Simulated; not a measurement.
# Simulated STM of 1T-SrClBr, 2 layers, AA

Wanted: filled- and empty-state images of 1T-SrClBr, 2 layers, AA.

Method: plane-wave DFT, r2SCAN-D4, built-in PAW, in the first sound run; inputs show where later runs differ.

### Step 1. Starting point

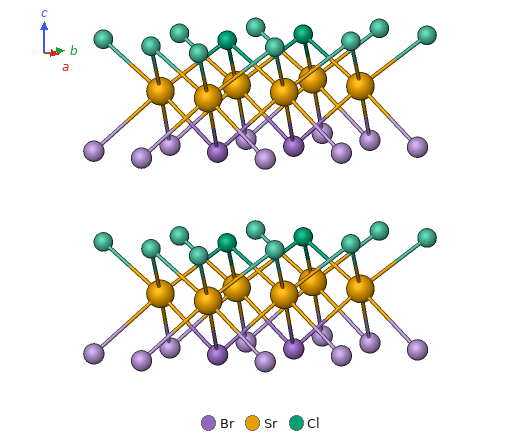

Start, viewed from the side, with the c axis up; bromine purple, strontium orange, chlorine teal. 1×2×1 cells are drawn. Some periodic images of atoms are drawn too.

The cell holds 6 atoms: 2 Br, 2 Sr and 2 Cl. Its edges and angles: a = 4.133 Å, b = 4.133 Å, c = 51.590 Å, α = 90.0°, β = 90.0°, γ = 120.0°. Vacuum lies along c.

### Step 2. Relaxation

The starting cell is a guess, so the in-plane lattice and the atoms are relaxed first, with the slab cut off from its images along the normal.

input.yaml

```yaml
crystal:
  lattice:
    - [4.133165, 0.0, 0.0]
    - [-2.0665825, 3.579425888, 0.0]
    - [0.0, 0.0, 51.5902445204]
  atoms:
    - { symbol: Br, position: [0.6666666667, 0.3333333333, 0.4002694733] }
    - { symbol: Sr, position: [0.0, 0.0, 0.4377849793] }
    - { symbol: Cl, position: [0.3333333333, 0.6666666667, 0.4694709724] }
    - { symbol: Br, position: [0.6666666667, 0.3333333333, 0.5305290276] }
    - { symbol: Sr, position: [0.0, 0.0, 0.5680445337] }
    - { symbol: Cl, position: [0.3333333333, 0.6666666667, 0.5997305267] }
  periodic: [true, true, false]
kpoints:
  mp_grid: { grid: [8, 8, 1] }
hamiltonian:
  xc: r2scan
  dispersion: d4
scf:
  occupations: { method: fermi_dirac, width: 0.05 }
  convergence: { dr2_threshold: 1.0e-09 }
relax:
  f_tol: 0.015
  max_steps: 90
  cell: {}
output:
  write_potential: true
  write_density: true
  volumetric_format: npy
```

Run with:

```console
$ dft run input.yaml --threads 4 --pin off --max-ram 6144MiB --backend cpu --events-out ev --progress --plain --runs-dir out
```

Numbers of over 12 decimals in the logs are rounded to 6 here.

The program printed:

```text
Warning: relax.cell: scf.convergence.dr2_threshold = 1e-9 eV is looser than the 1.45739303247e-10 eV advised for a relaxation that steers and ends on the stress (1e-10 eV for each atom of the cell: 6, times the square of relax.cell.stress_2d_tol = 0.05 N/m over 20.3 Å (the atoms' height at the walk's start and 5 Å past either face), 2.464e-2 GPa, over a crystal's default 0.05). What an SCF threshold leaves in a stress goes as its square root, and in the free energy as the threshold itself, and one threshold admits the most on a small cell: [figures from the program's tests cut] Set scf.convergence.dr2_threshold to 1.45739303247e-10 eV or tighter. [rest of the remark cut]
Engine: dft, aarch64-unknown-linux-gnu
Pseudopotentials: kind: paw
Pseudopotential: Br, paw, valence charge 7, recommended cutoff 500 eV (meta_gga), Br.paw
Pseudopotential: Sr, paw, valence charge 10, recommended cutoff 500 eV (meta_gga), Sr.paw
Pseudopotential: Cl, paw, valence charge 7, recommended cutoff 500 eV (meta_gga), Cl.paw
Functional definition: r2SCAN
  parameter k0 = 0.174
  parameter k1 = 0.065
  parameter a1 = 4.9479
  exchange = r2scan_x(k0 = k0, k1 = k1, a1 = a1)
  correlation = r2scan_c
Crystal: 6 atoms, lattice volume = 763.245 Å³
Basis set: ecut = 500 eV, 19395 PW (Γ), exchange–correlation on 128×128×1536 points (64 copies of the dense FFT grid, shifted against one another)
Bands: 30, of which v1, the nominal top of the filled ones, is band 24 counted from 1 (23 counted from 0)
Symmetry: 6 space group operations
Space group: P3m1 (ITA 156), of the structure as read, at distance tolerance 9.1e-5 Å
k-points: 10 of 64 (time reversal used)
Non-local potential: Br, projectors of the file, l = 0: 2, l = 1: 2, l = 2: 2
Non-local potential: Sr, projectors of the file, l = 0: 3, l = 1: 2, l = 2: 2
Non-local potential: Cl, projectors of the file, l = 0: 2, l = 1: 2, l = 2: 2
PAW form: soft (Blöchl's): semilocal exchange-correlation on the pseudo side does not see the compensation charge
PAW frozen core: Br, regenerated for the run's functional (the file was generated under x = pbe(κ = 0.804, μ = 0.219515), c = pbe(β = 0.066725))
PAW frozen core: Sr, regenerated for the run's functional (the file was generated under x = pbe(κ = 0.804, μ = 0.219515), c = pbe(β = 0.066725))
PAW frozen core: Cl, regenerated for the run's functional (the file was generated under x = pbe(κ = 0.804, μ = 0.219515), c = pbe(β = 0.066725))
PAW one-centre angular grid: Br, 302 points (default); XC on 160 Gauss nodes
PAW one-centre angular grid: Sr, 302 points (default); XC on 160 Gauss nodes
PAW one-centre angular grid: Cl, 302 points (default); XC on 160 Gauss nodes
Initial density: superposition of atomic densities (neutral atoms: chi_scale 0, normalization atom), corrected by the library's trained network
Initial wavefunctions: pseudopotential atomic-orbital guess
Functional: x = r2scan, c = r2scan; τ floored in thin density (d = 2e-4 eV/Å³)
SCF iter   1: F=—  HF=-14878.109155 eV  |F-HF|=—  |Δ(HF+E_count)|=         —  Δρ=1.73e-3  dr2=6.45e-2  dr2_τ=2.33e-2  ethr=1.77e-3  ⟨swp⟩=27.7  Hψ=3411  notcnv=0
preconditioner: auto → Resta (q_TF=auto, 1.720 Å⁻¹)  ε∞=1.4  [insulator: Δε(μ)=5.093 eV  Ē_g=14.089 eV  σ=0.050 eV  W_gap=1.00  n_scr=28 (ndim 8)  ℏωp=8.9 eV  f_vac=0.731  D(μ)=0.00/eV (n_scr^D=0)  ε∞_Penn≈1.4  vacuum switching on, ρ_ref=1.4e-2 e/Å³]
SCF iter   2: F=—  HF=-14878.198318 eV  |F-HF|=—  |Δ(HF+E_count)|=   8.92e-2  Δρ=1.01e-3  dr2=1.09e-2  dr2_τ=9.54e-4  ethr=1.34e-4  ⟨swp⟩=5.0  Hψ=844  notcnv=0  defer=16
SCF iter   3: F=—  HF=-14878.197142 eV  |F-HF|=—  |Δ(HF+E_count)|=   1.18e-3  Δρ=5.45e-4  dr2=1.21e-3  dr2_τ=1.23e-4  ethr=2.27e-5  ⟨swp⟩=3.4  Hψ=622  notcnv=0  defer=15
SCF iter   4: F=—  HF=-14878.197689 eV  |F-HF|=—  |Δ(HF+E_count)|=   5.47e-4  Δρ=1.25e-4  dr2=8.67e-5  dr2_τ=1.02e-5  ethr=2.52e-6  ⟨swp⟩=2.4  Hψ=644  notcnv=0  defer=15
SCF iter   5: F=—  HF=-14878.197748 eV  |F-HF|=—  |Δ(HF+E_count)|=   5.91e-5  Δρ=2.54e-5  dr2=5.41e-6  dr2_τ=7.78e-7  ethr=1.81e-7  ⟨swp⟩=3.1  Hψ=644  notcnv=0  defer=15
SCF iter   6: F=—  HF=-14878.197735 eV  |F-HF|=—  |Δ(HF+E_count)|=   1.32e-5  Δρ=6.78e-6  dr2=5.93e-7  dr2_τ=9.09e-8  ethr=1.13e-8  ⟨swp⟩=3.2  Hψ=656  notcnv=0  defer=15
SCF iter   7: F=—  HF=-14878.198116 eV  |F-HF|=—  |Δ(HF+E_count)|=   3.82e-4  Δρ=2.27e-6  dr2=3.37e-8  dr2_τ=3.60e-9  ethr=1.23e-9  ⟨swp⟩=2.7  Hψ=516  notcnv=0  defer=15
SCF iter   8: F=—  HF=-14878.198117 eV  |F-HF|=—  |Δ(HF+E_count)|=   4.09e-8  Δρ=7.06e-7  dr2=7.66e-9  dr2_τ=6.30e-10  ethr=7.02e-11  ⟨swp⟩=2.9  Hψ=697  notcnv=0  defer=15
SCF iter   9: F=-14878.198117 eV  HF=-14878.198117 eV  |F-HF|=2.60e-10  |Δ(HF+E_count)|=   1.05e-9  Δρ=2.58e-7  dr2=5.06e-10  dr2_τ=6.51e-11  ethr=2.08e-12  ⟨swp⟩=11.8  Hψ=3170  notcnv=0
SCF 1 converged in 9 iterations: F = -14878.198117 eV  dr2 = 5.06e-10
  greatest PAW one-centre occupation: 0.988 electrons in one spin orbital (limit 2), on the Sr atom at site 1 (counted from 0), in its partial waves of l = 0
relax step   1: F+E_penalty+E_count = -14878.19811653 eV  Δ(F+E_penalty+E_count) = +0.000e0 eV  max|allowed force component| = 6.461e-1 eV/Å  Δτ_max = 0.0000 Å  P = +2.857 N/m  Ω = 763.245 Å³  fix = [c, alpha, beta]  reactions: c +0.000 N/m  (9 SCF iters, accepted)
Crystal: 6 atoms, lattice volume = 799.976 Å³
Basis set: ecut = 500 eV, 20451 PW (Γ), exchange–correlation on 128×128×1536 points (64 copies of the dense FFT grid, shifted against one another)
Initial density: handed on by an earlier stage of this run
Initial wavefunctions: those handed on with the density
iter 1 solved again at ethr=5.04e-4 eV; its pass at ethr=3.10e-3 eV (dr2=2.42e-1 eV) is discarded
SCF iter   1: F=—  HF=-14877.970109 eV  |F-HF|=—  |Δ(HF+E_count)|=         —  Δρ=2.91e-3  dr2=2.61e-1  dr2_τ=1.06e0  ethr=5.04e-4  ⟨swp⟩=2.4  Hψ=2855  notcnv=0
preconditioner: auto → Resta (q_TF=auto, 1.707 Å⁻¹)  ε∞=1.4  [insulator: Δε(μ)=5.002 eV  Ē_g=14.028 eV  σ=0.050 eV  W_gap=1.00  n_scr=28 (ndim 8)  ℏωp=8.7 eV  f_vac=0.740  D(μ)=0.00/eV (n_scr^D=0)  ε∞_Penn≈1.4  vacuum switching on, ρ_ref=1.4e-2 e/Å³]
SCF iter   2: F=—  HF=-14878.532192 eV  |F-HF|=—  |Δ(HF+E_count)|=   5.62e-1  Δρ=1.47e-3  dr2=3.43e-2  dr2_τ=2.61e-3  ethr=5.04e-4  ⟨swp⟩=5.1  Hψ=698  notcnv=0  defer=2
SCF iter   3: F=—  HF=-14878.524394 eV  |F-HF|=—  |Δ(HF+E_count)|=   7.80e-3  Δρ=6.70e-4  dr2=3.52e-3  dr2_τ=1.34e-4  ethr=7.14e-5  ⟨swp⟩=3.8  Hψ=639  notcnv=0  defer=17
SCF iter   4: F=—  HF=-14878.524322 eV  |F-HF|=—  |Δ(HF+E_count)|=   7.19e-5  Δρ=1.88e-4  dr2=6.49e-4  dr2_τ=5.21e-5  ethr=7.33e-6  ⟨swp⟩=3.4  Hψ=652  notcnv=0  defer=15
[...]
SCF iter  11: F=-14878.648412 eV  HF=-14878.648412 eV  |F-HF|=2.60e-10  |Δ(HF+E_count)|=  9.09e-11  Δρ=1.19e-7  dr2=1.07e-10  dr2_τ=1.82e-11  ethr=2.08e-12  ⟨swp⟩=10.8  Hψ=2870  notcnv=0
SCF 3 converged in 11 iterations: F = -14878.648412 eV  dr2 = 1.07e-10
relax step   3: F+E_penalty+E_count = -14878.64841209 eV  Δ(F+E_penalty+E_count) = -1.237e-1 eV  max|allowed force component| = 1.254e-1 eV/Å  Δτ_max = 0.1936 Å  P = +1.934 N/m  Ω = 841.308 Å³  energy of the carried Pulay correction = -1.964e-3 eV  fix = [c, alpha, beta]  reactions: c +0.000 N/m  (11 SCF iters, accepted)
[...]
relax step   4: F+E_penalty+E_count = -14878.70543588 eV  Δ(F+E_penalty+E_count) = -5.702e-2 eV  max|allowed force component| = 5.451e-2 eV/Å  Δτ_max = 0.1911 Å  P = +0.436 N/m  Ω = 883.370 Å³  energy of the carried Pulay correction = -2.945e-3 eV  fix = [c, alpha, beta]  reactions: c +0.000 N/m  (11 SCF iters, accepted)
[...]
relax step   5: F+E_penalty+E_count = -14878.70958703 eV  Δ(F+E_penalty+E_count) = -4.151e-3 eV  max|allowed force component| = 1.004e-2 eV/Å  Δτ_max = 0.0906 Å  P = +0.023 N/m  Ω = 895.816 Å³  energy of the carried Pulay correction = -3.226e-3 eV  fix = [c, alpha, beta]  reactions: c +0.000 N/m  (9 SCF iters, accepted)
Basis set: ecut = 500 eV, 22767 PW (Γ), exchange–correlation on 144×144×1536 points (64 copies of the dense FFT grid, shifted against one another)
Initial wavefunctions: pseudopotential atomic-orbital guess (no wavefunctions were taken with the density)
iter 1 solved again at ethr=6.04e-6 eV; its pass at ethr=3.10e-3 eV (dr2=2.90e-3 eV) is discarded
SCF iter   1: F=—  HF=-14878.712318 eV  |F-HF|=—  |Δ(HF+E_count)|=         —  Δρ=9.01e-5  dr2=8.00e-6  dr2_τ=4.89e-5  ethr=6.04e-6  ⟨swp⟩=4.6  Hψ=4338  notcnv=0
eigensolver tolerance schedule: the retry pair's looser diagonalisation over-reported the residual by 361.48 of it (diagonalisation noise at 2.40 of the residual, at the tolerance the schedule requests for it); recorded, not acted on — ethr = c·dr2/N_el stays at c = 1.0e-1
preconditioner: auto → Resta (q_TF=auto, 1.675 Å⁻¹)  ε∞=1.3  [insulator: Δε(μ)=5.572 eV  Ē_g=14.124 eV  σ=0.050 eV  W_gap=1.00  n_scr=68 (ndim 8)  ℏωp=8.2 eV  f_vac=0.757  D(μ)=0.00/eV (n_scr^D=0)  ε∞_Penn≈1.3  vacuum switching on, ρ_ref=1.4e-2 e/Å³]
SCF iter   2: F=—  HF=-14878.712964 eV  |F-HF|=—  |Δ(HF+E_count)|=   6.46e-4  Δρ=4.69e-5  dr2=2.24e-6  dr2_τ=4.22e-6  ethr=1.67e-8  ⟨swp⟩=3.6  Hψ=856  notcnv=0
SCF iter   3: F=—  HF=-14878.713162 eV  |F-HF|=—  |Δ(HF+E_count)|=   1.98e-4  Δρ=7.92e-6  dr2=7.07e-7  dr2_τ=1.18e-7  ethr=4.66e-9  ⟨swp⟩=2.1  Hψ=591  notcnv=0
SCF iter   4: F=—  HF=-14878.713163 eV  |F-HF|=—  |Δ(HF+E_count)|=   1.81e-6  Δρ=1.51e-6  dr2=2.04e-8  dr2_τ=3.23e-9  ethr=1.47e-9  ⟨swp⟩=3.1  Hψ=574  notcnv=0
SCF iter   5: F=—  HF=-14878.713163 eV  |F-HF|=—  |Δ(HF+E_count)|=   1.50e-8  Δρ=4.03e-7  dr2=2.83e-9  dr2_τ=1.96e-10  ethr=4.26e-11  ⟨swp⟩=2.5  Hψ=585  notcnv=0
SCF iter   6: F=-14878.713163 eV  HF=-14878.713163 eV  |F-HF|=1.83e-9  |Δ(HF+E_count)|=   3.82e-9  Δρ=1.56e-7  dr2=1.77e-10  dr2_τ=4.46e-11  ethr=2.08e-12  ⟨swp⟩=21.4  Hψ=3227  notcnv=0
SCF 6 converged in 6 iterations: F = -14878.713163 eV  dr2 = 1.77e-10
relax step   6: F+E_penalty+E_count = -14878.71316339 eV  Δ(F+E_penalty+E_count) = -3.576e-3 eV  max|allowed force component| = 1.005e-2 eV/Å  Δτ_max = 0.0000 Å  P = +0.026 N/m  Ω = 895.816 Å³  fix = [c, alpha, beta]  reactions: c +0.000 N/m  stress off target by 2.58e-2 N/m on what of the cell is left free  SCF on the basis re-selected at this cell (its energy is not comparable with the rows above)  (6 SCF iters)
basis re-selected at this cell: Δ(F+E_penalty+E_count) = -3.576e-3 eV, ΔP = +0.002 N/m vs the last step (what re-selecting the basis moved, of the pressure what is left beyond the Pulay correction that the steps carried, after the strain that the cell walked since its last selection, with what the two solves' SCF thresholds leave and, on support functions, any second-order correction that the steps lacked; it is no measure of the basis error at this ecutwfc). The dense FFT grid was sized anew with the basis: this SCF ran on 36×36×384 points, the steps before it on 32×32×384, so part of this shift can come from that change (see relax.cell in the input reference). [rest of the remark cut]
WARN: The output density's exchange-correlation potential varies sharply where the density is thin. Do not read a vacuum level from v_tot or v_xc, or from such a field of the output density. On a cell that repeats whose density bears no net charge and no dipole along the vacuum's axis use v_es (v_loc + v_h of the components); under efield.dipole_correction with no amplitude use v_es + v_field, which holds any externa [...]
SCF converged after 6 iterations
Free energy (F): -14878.713163 eV
Harris-Foulkes:  -14878.713163 eV  (|F-HF|=1.83e-9)
Internal energy: -14878.713163 eV  (E = F + TS)
E sigma→0 (E₀):  -14878.713163 eV
Fermi energy:    -4.904688 eV
--- Per-component energies (eV) ---
  E_band       = -823.542621
  E_kinetic    = 1082.030098
  E_local      = -112392.593642  (includes V_loc(G=0)·N_el)
  E_nonlocal   = 599.259261
  E_hartree    = 55397.603441
  E_xc         = -1039.283224
  E_vxc        = -857.760364  (∫ρ·V_xc dr)
  E_paw        = -11304.780410  (= ΣΔE_a)
  E_vpaw       = -95.201482  (= ΣTr[D̂ρ^β])
  E_aug_tail   = 0.000072  (compensation charges beyond the density's cutoff)
  E_vtau       = 45.516164  (kinetic-family band-sum trace: ∫τ·v_τ [+ j·A + Jᵃ·Aᵃ] dr)
  E_ewald      = 52780.253841
  E_disp       = -0.321328  (pairwise vdW)
  E_core_change = -0.881274  (= ΣΔE_core)
  E_smearing   = -0.000000  (= −TS)
  E_closure    = 0.000000  (closes the sum)
  Σ components = -14878.713163   (vs F -14878.713163, Δ=0.00e0)
--- Forces (eV/Å), atoms counted from 1 ---
  atom   1  Br     0.00000000    -0.00000000    -0.00935848
  atom   2  Sr     0.00000000     0.00000000     0.01005049
  atom   3  Cl     0.00000000     0.00000000    -0.00098093
  atom   4  Br    -0.00000000    -0.00000000    -0.00510325
  atom   5  Sr     0.00000000     0.00000000     0.00349790
  atom   6  Cl     0.00000000     0.00000000     0.00188066
  max |Σ_I F_I| component: 1.36e-5 eV/Å
--- 2D stress c σ (N/m, compression-positive) ---
        0.025758       0.000000      -0.000000
        0.000000       0.025758      -0.000000
       -0.000000      -0.000000       0.000000
  P = ½ c Tr σ = 0.0258 N/m
--- Band table (eV; the first three rows and the last of 10) ---
  k-point 0: bands = [... 20 lower, -8.2555, -7.8228, -7.7865, -7.7865, -2.1943 (-2.1943°), -1.4573 (-1.4573°), -1.1682 (-1.1682°), -1.1682 (-1.1682°), ... 2 higher]
  k-point 1: bands = [... 20 lower, -8.2767, -7.9883, -7.8299, -7.7603, -1.8762 (-1.8762°), -1.3726 (-1.3726°), -1.2281 (-1.2281°), -0.9824 (-0.9824°), ... 2 higher]
  k-point 2: bands = [... 20 lower, -8.3187, -8.1547, -7.9271, -7.7831, -1.7830 (-1.7830°), -1.2859 (-1.2859°), -0.9817 (-0.9817°), -0.6326, ... 2 higher]
  k-point 9: bands = [... 20 lower, -8.3985, -8.2680, -8.1894, -7.9796, -1.3633, -0.9472, -0.7775, -0.4864, ... 2 higher]
  ° read free of the cell's end (the report's vacuum.weakly_bound_levels)
--- Relaxed structure (5 steps of the walk, 5 accepted, 1 SCFs on fresh bases) ---
  F+E_penalty+E_count = -14878.71316339 eV   max|allowed force component| = 1.005e-2 eV/Å   (the final SCF, on the basis selected at the relaxed cell)
  cell:  # Å, volume = 895.8163 Å³
    - [4.477756, 0.0, 0]
    - [-2.238878, 3.877850, 0]
    - [0, 0, 51.5902445204]
  atoms:
    - { symbol: Br, position: [0.666667, 0.333333, 0.413118] }
    - { symbol: Sr, position: [1.7443795396656463e-18, 3.488759079331292e-18, 0.444326] }
    - { symbol: Cl, position: [0.333333, 0.666667, 0.470581] }
    - { symbol: Br, position: [0.666667, 0.333333, 0.529683] }
    - { symbol: Sr, position: [-1.9022124158911744e-18, -3.80442483178235e-18, 0.560912] }
    - { symbol: Cl, position: [0.333333, 0.666667, 0.587209] }
```

Elapsed: 2.2 min, on 4 threads of Arm Neoverse V1, shared host; peak memory 2.7 GiB.

Relaxation path:

```
step  energy less that of the first step (eV)  largest force component (eV/Å)  volume (Å³)
   1                                   0.0000                          0.6461       763.24
   2                                  -0.3266                          0.0640       799.98
   3                                  -0.4503                          0.1254       841.31
   4                                  -0.5073                          0.0545       883.37
   5                                  -0.5115                          0.0100       895.82
  6*                                  -0.5150                          0.0101       895.82
```

Relaxation steps marked * repeat the geometry before them on a plane-wave basis chosen anew for their cell, so energy and pressure can jump there.

The run keeps the 6 symmetry operations that it works with, so distortions that break them were not tested.

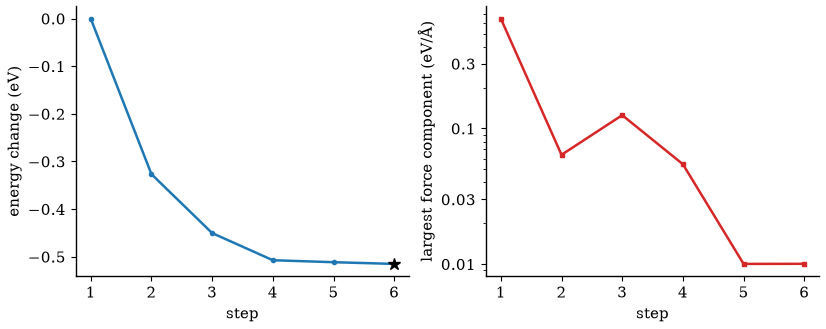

Energy and largest force along the relaxation. Stars mark steps on a basis chosen anew.

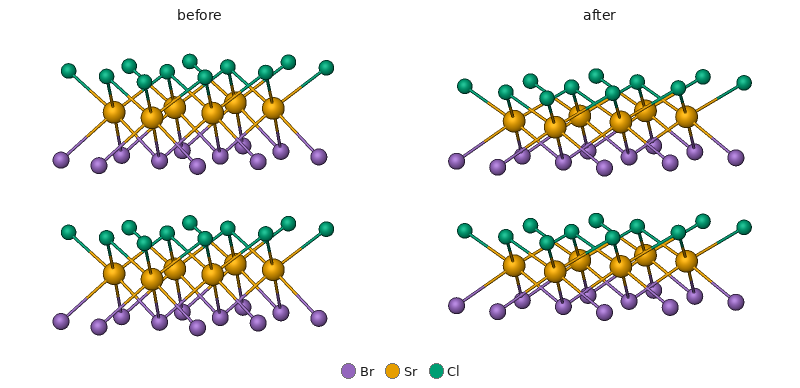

The structure before and after the relaxation, drawn at the same scale.

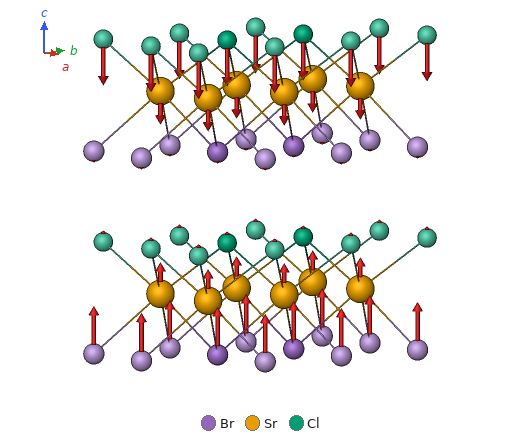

Displacements in the relaxation, exaggerated, measured against the changing cell; the longest in the cell stands for 0.66 Å. 1×2×1 cells are drawn. Some periodic images of atoms are drawn too.

```
cell as run  before  after  change
      a (Å)   4.133  4.478  +8.3 %
      b (Å)   4.133  4.478  +8.3 %
```

The atoms that moved most (Å, along periodic axes as changes of fractional coordinates times the final cell, across vacuum about the mean position):

```
atom     dx     dy      dz  length
 Br1  0.000  0.000   0.663   0.663
 Cl6  0.000  0.000  -0.646   0.646
 Sr5  0.000  0.000  -0.368   0.368
 Sr2  0.000  0.000   0.337   0.337
 Cl3  0.000  0.000   0.057   0.057
 Br4  0.000  0.000  -0.044   0.044
```

Final coordinates:

```xyz
6
Lattice="4.4778 0.0000 0.0000 -2.2389 3.8779 0.0000 0.0000 0.0000 51.5902" Properties=species:S:1:pos:R:3
Br    2.2389    1.2926   21.3129
Sr    0.0000    0.0000   22.9229
Cl    0.0000    2.5852   24.2774
Br    2.2389    1.2926   27.3265
Sr    0.0000    0.0000   28.9376
Cl    0.0000    2.5852   30.2943
```

Numbers from this step:

```
gap on the k-mesh : 5.566 eV
```

The lattice constant a goes from 4.133 to 4.478 Å.

(Part 1 of 2 ends here.)

[Logs are printed without paths, hosts, clocks, repeated set-up lines and the standing remarks that a program may print on its own settings, such as how far it seeks lower states.]

[Hosts, paths, dates, database ids (printed as entryN), source tags and the programs' standing remarks are cut or masked in the printed files.]
